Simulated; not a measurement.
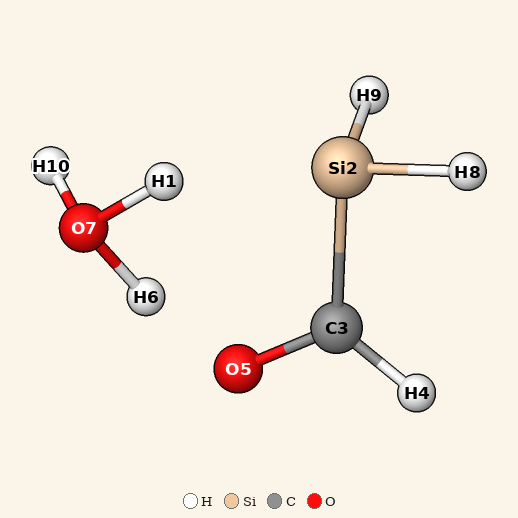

Sticks follow a distance rule. Harmonic vibrations computed with RKS PBE0-D4/def2-TZVP at a stationary point of the same level.

Is this a minimum or a saddle point?

Answer. A first-order saddle point: one imaginary frequency, 1162i cm⁻¹.

List the wavenumbers.

Answer. 24 modes: 1162i, 186, 215, 347, 396, 486, 515, 591, 604, 652, 751, 916, 952, 1196, 1362, 1392, 1493, 1603, 1646, 1862, 2109, 2163, 2970, 3828 cm⁻¹.

Cost: the PBE0-D4/def2-TZVP vibrational analysis behind this (10 atoms in its input) took 74 s of wall time on 4 threads of Arm Neoverse V2. The host was shared with other jobs. The program was a development build.
